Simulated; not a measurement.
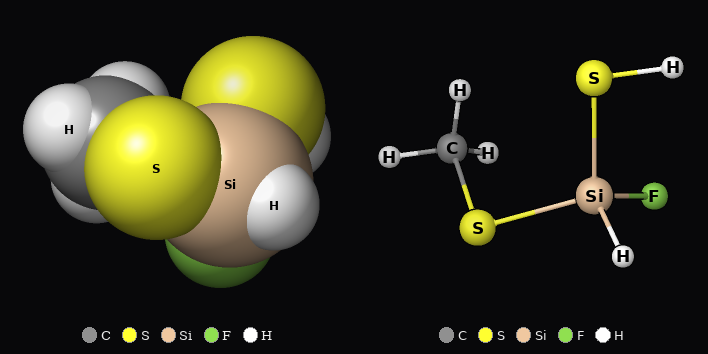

Both panels show the same species.

Computed geometry: PBE0-D4/def2-TZVP optimisation.

Question: What is the molecular formula?

Answer: CH₅FS₂Si, 10 atoms: 1 carbon, 5 hydrogen, 1 fluorine, 2 sulfur and 1 silicon.

Question: Count the bonded pairs by element.

Answer: 3 C–H, 2 S–Si, 1 C–S, 1 F–Si, 1 Si–H, 1 S–H.

Question: Describe its rings.

Answer: It has no ring.

More results for the same structure follow; atom numbers are the same in all pictures, views and colours differ.

Geometry

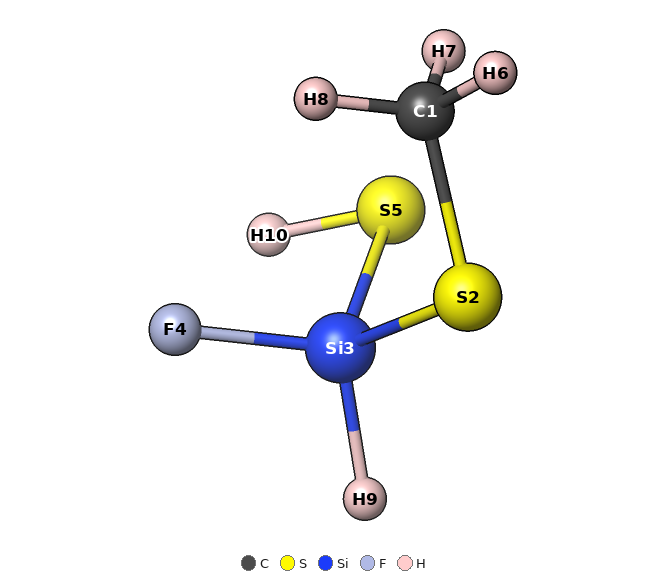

Numbered structure.

Which atoms are bonded, and how long are the bonds?

```csv
bond,length (Å),order
C1–S2,1.819,single
C1–H6,1.089,single
C1–H7,1.088,single
C1–H8,1.089,single
S2–Si3,2.100,single
Si3–F4,1.599,single
Si3–S5,2.125,single
Si3–H9,1.477,single
S5–H10,1.345,single
```

Vibrations

Harmonic vibrations computed with RKS PBE0-D4/def2-TZVP at a stationary point of the same level.

Question: List the wavenumbers.

Answer: 24 modes: 62, 69, 132, 159, 198, 249, 331, 484, 565, 709, 722, 789, 818, 894, 976, 991, 1350, 1465, 1476, 2260, 2702, 3075, 3171, 3174 cm⁻¹.

Levels of theory compared

Program: an electronic-structure code.

Compare HOMO–LUMO gap (eV), dipole (D), HOMO energy (eV) at these levels: B3LYP-D4/def2-TZVPP; PBE-D4/def2-TZVPP; r2SCAN-D4/def2-TZVPP; ωB97M-V/def2-TZVPP.

```csv
level,HOMO–LUMO gap (eV),dipole (D),HOMO energy (eV)
B3LYP-D4/def2-TZVPP,6.83,0.97,−7.19
PBE-D4/def2-TZVPP,5.14,1.03,−6.22
r2SCAN-D4/def2-TZVPP,5.71,1.06,−6.48
ωB97M-V/def2-TZVPP,11.37,0.97,−9.62
```

Charges

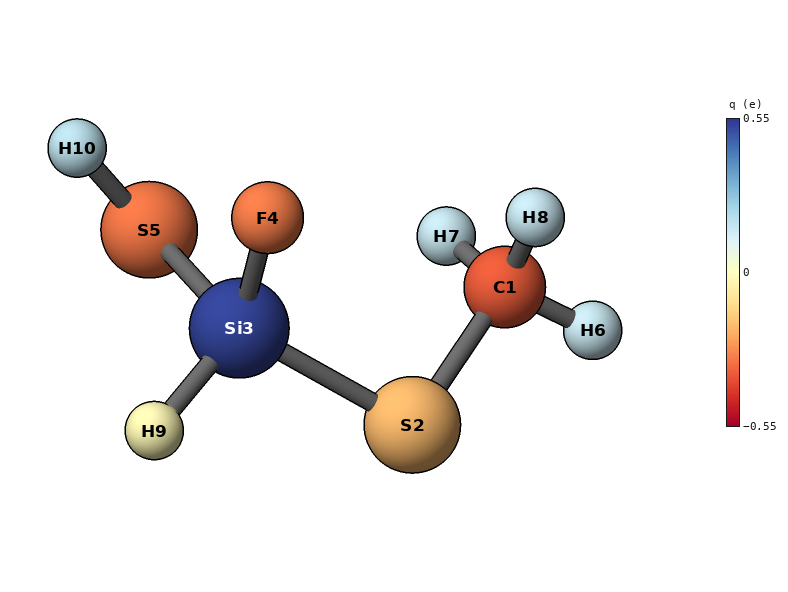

Atoms are coloured by their Mulliken charges. Level of theory: RKS PBE0-D4/def2-TZVP.

Question: Which atom carries the highest charge (most positive or least negative)?

Answer: Si3 (0.52 e).

Question: And the lowest?

Answer: C1 (−0.35 e).

Give the Mulliken charges atom by atom.

```json
{"atom": "C1", "value (e)": "−0.35"}
{"atom": "S2", "value (e)": "−0.19"}
{"atom": "Si3", "value (e)": "0.52"}
{"atom": "F4", "value (e)": "−0.30"}
{"atom": "S5", "value (e)": "−0.31"}
{"atom": "H6", "value (e)": "0.15"}
{"atom": "H7", "value (e)": "0.16"}
{"atom": "H8", "value (e)": "0.16"}
{"atom": "H9", "value (e)": "−0.02"}
{"atom": "H10", "value (e)": "0.18"}
```

Mulliken values depend strongly on the basis set and can even reverse the polarity of a bond.

Wall-clock times with 10 atoms in the input: PBE-D4/def2-TZVPP single point, 2.9 s; B3LYP-D4/def2-TZVPP single point, 6.5 s; r2SCAN-D4/def2-TZVPP single point, 6.5 s; wB97M-V/def2-TZVPP single point, 13 s; PBE0-D4/def2-TZVP relaxation, 59 s; PBE0-D4/def2-TZVP vibrational analysis, 2.7 min. They ran on 4 threads of Arm Neoverse V2. Launch command: `dft run in.yaml --threads 4 --pin off --events-out ev --progress --plain --max-ram 10444MiB`. This isn't a like-for-like benchmark. The hosts were shared, and the program was a development build.
